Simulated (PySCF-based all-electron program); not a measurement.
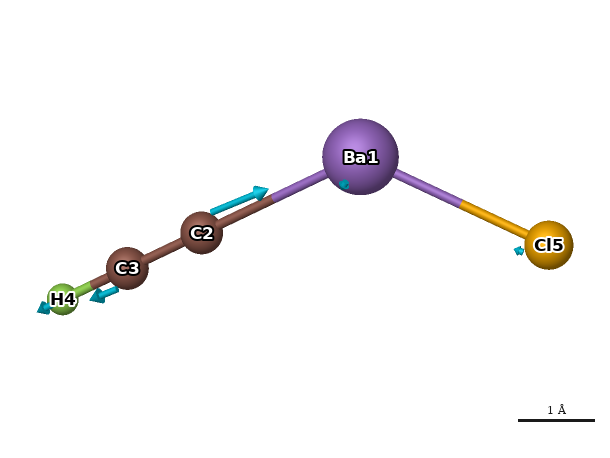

Arrows show the forces on the atoms, 1 Å of arrow for 1 eV/Å; forces under a tenth of the largest aren't drawn. Level of theory: PBE, all-electron, scalar-relativistic (Koelling-Harmon), large uncontracted Gaussian sets (PySCF-based all-electron program).

Question: On which atom is the force largest, and how large is it?

Answer: On C2: 0.92 eV/Å.

Question: Along which bond is the force strongest?

Answer: C2–C3, now 1.225 Å: the forces push its atoms apart, so a first step downhill lengthens it.

List the force components in the frame of the picture (x right, y up, z towards the viewer), in eV/Å.

```json
{"atom": "Ba1", "Fx": "−0.06", "Fy": "−0.11", "Fz": "−0.08"}
{"atom": "C2", "Fx": "0.76", "Fy": "0.31", "Fz": "0.41"}
{"atom": "C3", "Fx": "−0.37", "Fy": "−0.15", "Fz": "−0.20"}
{"atom": "H4", "Fx": "−0.19", "Fy": "−0.10", "Fz": "−0.12"}
{"atom": "Cl5", "Fx": "−0.13", "Fy": "0.04", "Fz": "−0.01"}
```
